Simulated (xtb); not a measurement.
Single-point calculation, with input and output: C2H5GeP

System: C2H5GeP, SMILES C#[C][GeH2][PH2].
Method: GFN1-xTB, ddCOSMO solvent toluene (xtb 6.7.1).

The geometry comes from this level: GFN2-xTB.

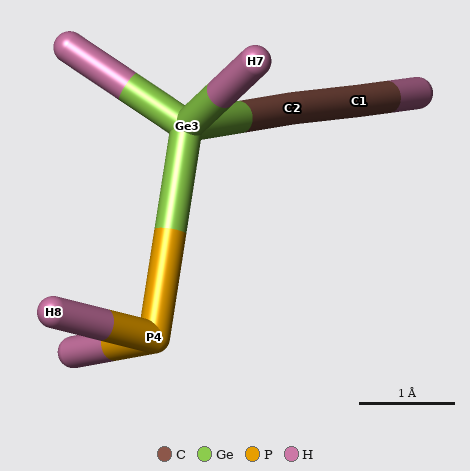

Fig. 1: The structure as given in the input (stick view, seen at a tilt; atoms are numbered from 1 in the order of the input). Sticks mark near contacts. Bond lengths as drawn: C–C 1.20 Å, C–Ge 1.90 Å, C–H 1.05 Å, Ge–H 1.51 Å, Ge–P 2.30 Å and H–P 1.39 Å.

## Input file (input.xyz)
```
9
C2H5GeP
C     -0.168330     1.751770    -1.902000
C      0.182320     0.927650    -1.099080
Ge     0.675800    -0.378270     0.190380
P     -1.200890    -1.453120     0.962620
H     -0.462210     2.474390    -2.609750
H      1.503510     0.352480     1.223320
H      1.608860    -1.334130    -0.508610
H     -0.525310    -1.994410     2.049200
H     -1.613760    -0.346360     1.693920
```

## File .CHRG
```
0
```

## File .UHF
```
0
```

Launched with:
```bash
xtb input.xyz --sp --cosmo toluene --gfn 1 > xtb.out
```

## Log
```
* xtb version 6.7.1
   ID    Z sym.   atoms
    1    6 C      1, 2
    2   32 Ge     3
    3   15 P      4
    4    1 H      5-9

           -------------------------------------------------
          |                Calculation Setup                |
           -------------------------------------------------

          program call               : xtb input.xyz --sp --cosmo toluene --gfn 1
          coordinate file            : input.xyz
          omp threads                :                     1

           -------------------------------------------------
          |                 G F N 1 - x T B                 |
           -------------------------------------------------

      * Hamiltonian:
        H0-scaling (s, p, d)           1.850000    2.250000    2.000000
        zeta-weighting                 0.000000
      * Dispersion:
        s8                             2.400000
        a1                             0.630000
        a2                             5.000000
        s9                             0.000000
      * Repulsion:
        kExp                           1.500000
        rExp                           1.000000
      * Coulomb:
        alpha                          2.000000
        third order                    atomic
        anisotropic                    false
      * Halogen bond correction:
        rad-scale                      1.300000
        damping                        0.440000

      * Solvation model:               COSMO
        Solvent                        toluene
        Parameter file                 internal GFN1-xTB/ALPB+COSMO
        Dielectric constant                2.3741E+00
        Reference state                gsolv [1 M gas/solution]
        Free energy shift                  0.0000E+00 Eh       0.0000E+00 kcal/mol
        Temperature                        2.9815E+02 K
        Density                            8.6700E-01 kg/L
        Solvent mass                       9.2140E+01 g/mol
        vdW Radii scaling                  1.0000E+00
        Surface tension                    1.0000E-05 Eh       1.5569E+01 dyn/cm
        Grid points                               230 per atom

          ...................................................
          :                      SETUP                      :
          :.................................................:
          :  # basis functions                  38          :
          :  # atomic orbitals                  36          :
          :  # shells                           20          :
          :  # electrons                        22          :
          :  # halogen bonds                     0          :
          :  max. iterations                   250          :
          :  Hamiltonian                  GFN1-xTB          :
          :  restarted?                      false          :
          :  GBSA solvation                   true          :
          :  PC potential                    false          :
          :  electronic temp.          300.0000000     K    :
          :  accuracy                    1.0000000          :
          :  -> integral cutoff          0.2500000E+02      :
          :  -> integral neglect         0.1000000E-07      :
          :  -> SCF convergence          0.1000000E-05 Eh   :
          :  -> wf. convergence          0.2000000E-04 e    :
          :  Broyden damping             0.4000000          :
          :  net charge                          0          :
          :  unpaired electrons                  0          :
          ...................................................

 iter      E             dE          RMSdq      gap      omega  full diag
   1    -11.3046720 -0.113047E+02  0.685E+00    5.33       0.0  T
   2    -11.3558236 -0.511516E-01  0.401E+00    5.50       1.0  T
   3    -11.3087047  0.471189E-01  0.218E+00    4.64       1.0  T
   4    -11.3466087 -0.379040E-01  0.101E+00    5.42       1.0  T
   5    -11.3687432 -0.221345E-01  0.145E-01    5.28       1.0  T
   6    -11.3689380 -0.194797E-03  0.437E-02    5.30       1.0  T
   7    -11.3689093  0.286421E-04  0.151E-02    5.30       2.2  T
   8    -11.3688903  0.190133E-04  0.487E-03    5.30       6.8  T
   9    -11.3688845  0.583677E-05  0.770E-04    5.30      43.3  T
  10    -11.3688876 -0.314346E-05  0.339E-04    5.30      98.4  T
  11    -11.3688871  0.479364E-06  0.429E-05    5.30     776.5  T
  12    -11.3688870  0.104179E-06  0.135E-05    5.30    2474.5  T

   *** convergence criteria satisfied after 12 iterations ***

         #    Occupation            Energy/Eh            Energy/eV
      -------------------------------------------------------------
         1        2.0000           -0.7584947             -20.6397
       ...           ...                  ...                  ...
         5        2.0000           -0.5184138             -14.1068
         6        2.0000           -0.4917994             -13.3825
         7        2.0000           -0.4781659             -13.0116
         8        2.0000           -0.4722136             -12.8496
         9        2.0000           -0.4689753             -12.7615
        10        2.0000           -0.4569342             -12.4338
        11        2.0000           -0.4274063             -11.6303 (HOMO)
        12                         -0.2325568              -6.3282 (LUMO)
        13                         -0.2272909              -6.1849
        14                         -0.2131252              -5.7994
        15                         -0.2001430              -5.4462
        16                         -0.1801384              -4.9018
       ...                                ...                  ...
        36                          1.3269321              36.1077
      -------------------------------------------------------------
                  HL-Gap            0.1948495 Eh            5.3021 eV
             Fermi-level           -0.3299815 Eh           -8.9793 eV

 SCC (total)                   0 d,  0 h,  0 min,  0.057 sec
 SCC setup                      ...        0 min,  0.000 sec (  0.867%)
 Dispersion                     ...        0 min,  0.000 sec (  0.049%)
 classical contributions        ...        0 min,  0.000 sec (  0.023%)
 integral evaluation            ...        0 min,  0.002 sec (  3.212%)
 iterations                     ...        0 min,  0.047 sec ( 82.549%)
 molecular gradient             ...        0 min,  0.006 sec ( 10.141%)
 printout                       ...        0 min,  0.002 sec (  3.142%)

         :::::::::::::::::::::::::::::::::::::::::::::::::::::
         ::                     SUMMARY                     ::
         :::::::::::::::::::::::::::::::::::::::::::::::::::::
         :: total energy             -11.192554325616 Eh    ::
         :: total w/o Gsasa/hb       -11.168088298802 Eh    ::
         :: gradient norm              0.026575221501 Eh/a0 ::
         :: HOMO-LUMO gap              5.302125884825 eV    ::
         ::.................................................::
         :: SCC energy               -11.368887032640 Eh    ::
         :: -> electrostatic           0.013617542020 Eh    ::
         :: -> Gsolv                  -0.025514533987 Eh    ::
         ::    -> Gelec               -0.001048507173 Eh    ::
         ::    -> Gsasa               -0.024466026814 Eh    ::
         ::    -> Ghb                  0.000000000000 Eh    ::
         ::    -> Gshift               0.000000000000 Eh    ::
         :: repulsion energy           0.179508570401 Eh    ::
         :: dispersion energy         -0.003175863377 Eh    ::
         :: halogen bond corr.         0.000000000000 Eh    ::
         :: add. restraining           0.000000000000 Eh    ::
         :: total charge               0.000000000000 e     ::
         :::::::::::::::::::::::::::::::::::::::::::::::::::::

           -------------------------------------------------
          |                Property Printout                |
           -------------------------------------------------

    * Orbital Energies and Occupations

         #    Occupation            Energy/Eh            Energy/eV
      -------------------------------------------------------------
         1        2.0000           -0.7584947             -20.6397
         2        2.0000           -0.6334989             -17.2384
         3        2.0000           -0.6233080             -16.9611
         4        2.0000           -0.5689703             -15.4825
         5        2.0000           -0.5184138             -14.1068
         6        2.0000           -0.4917994             -13.3825
         7        2.0000           -0.4781659             -13.0116
         8        2.0000           -0.4722136             -12.8496
         9        2.0000           -0.4689753             -12.7615
        10        2.0000           -0.4569342             -12.4338
        11        2.0000           -0.4274063             -11.6303 (HOMO)
        12                         -0.2325568              -6.3282 (LUMO)
        13                         -0.2272909              -6.1849
        14                         -0.2131252              -5.7994
        15                         -0.2001430              -5.4462
        16                         -0.1801384              -4.9018
        17                         -0.1557356              -4.2378
        18                         -0.1452474              -3.9524
        19                         -0.1187452              -3.2312
        20                         -0.0969261              -2.6375
        21                         -0.0912424              -2.4828
        22                         -0.0806941              -2.1958
       ...                                ...                  ...
        36                          1.3269321              36.1077
      -------------------------------------------------------------
                  HL-Gap            0.1948495 Eh            5.3021 eV
             Fermi-level           -0.3299815 Eh           -8.9793 eV

  Mulliken/CM5 charges         n(s)   n(p)   n(d)
     1C    -0.03808 -0.08983   1.110  2.928  0.000
     2C    -0.09142 -0.08270   1.196  2.895  0.000
     3Ge    0.06209 -0.06334   1.354  2.118  0.466
     4P    -0.01458 -0.20761   1.799  3.181  0.035
     5H     0.06582  0.12090   0.934  0.000  0.000
     6H    -0.05240  0.01184   1.052  0.000  0.000
     7H    -0.05520  0.00991   1.055  0.000  0.000
     8H     0.06084  0.14932   0.939  0.000  0.000
     9H     0.06293  0.15151   0.937  0.000  0.000

Wiberg/Mayer (AO) data.
largest (>0.10) Wiberg bond orders for each atom

 ---------------------------------------------------------------------------
     #   Z sym  total        # sym  WBO       # sym  WBO       # sym  WBO
 ---------------------------------------------------------------------------
     1   6 C    3.984 --     2 C    2.817     5 H    0.971     3 Ge   0.148
     2   6 C    3.935 --     1 C    2.817     3 Ge   1.045
     3  32 Ge   4.349 --     4 P    1.182     2 C    1.045     7 H    0.917
                             6 H    0.911     1 C    0.148
     4  15 P    3.152 --     3 Ge   1.182     8 H    0.933     9 H    0.926
     5   1 H    0.992 --     1 C    0.971
     6   1 H    0.998 --     3 Ge   0.911
     7   1 H    0.996 --     3 Ge   0.917
     8   1 H    0.998 --     4 P    0.933
     9   1 H    0.999 --     4 P    0.926
 ---------------------------------------------------------------------------

Topologies differ in total number of bonds
Writing topology from bond orders to xtbtopo.mol

 dipole moment from electron density (au)
     X       Y       Z
  -0.2492   0.0216   0.5131  total (Debye):    1.451

           -------------------------------------------------
          | TOTAL ENERGY              -11.192554325616 Eh   |
          | GRADIENT NORM               0.026575221501 Eh/α |
          | HOMO-LUMO GAP               5.302125884825 eV   |
           -------------------------------------------------

------------------------------------------------------------------------
------------------------------------------------------------------------
 total:
 *  cpu-time:     0 d,  0 h,  0 min,  0.062 sec
 * ratio c/w:     0.999 speedup
 SCF:
 *  cpu-time:     0 d,  0 h,  0 min,  0.057 sec
 * ratio c/w:     0.999 speedup
```

## Standard error
```
normal termination of xtb
```

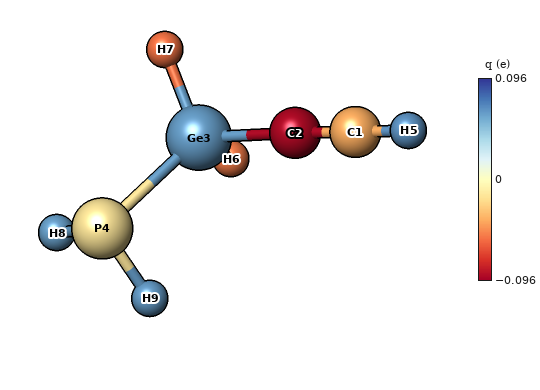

Fig. 2: Mulliken charges, as the colour of each atom (ball-and-stick view, seen at a tilt; atoms are numbered from 1 in the order of the input). By element: C −0.09 to −0.04, Ge +0.06, P −0.01 and H −0.06 to +0.07 e.

## Key numbers

| quantity | value |
| --- | --- |
| outcome | converged |
| electrons treated | 22 |
| total energy | −11.192554 hartree |
| dispersion energy | −0.003176 hartree |
| solvation energy | −0.025515 hartree |
| basis functions | 38 |
| HOMO | −11.63 eV |
| LUMO | −6.33 eV |
| dipole moment | 1.45 D |
| hardware | 1 thread of Intel Xeon (Sapphire Rapids), 64 GiB of memory available, shared host |
| peak memory | 0.076 GiB |
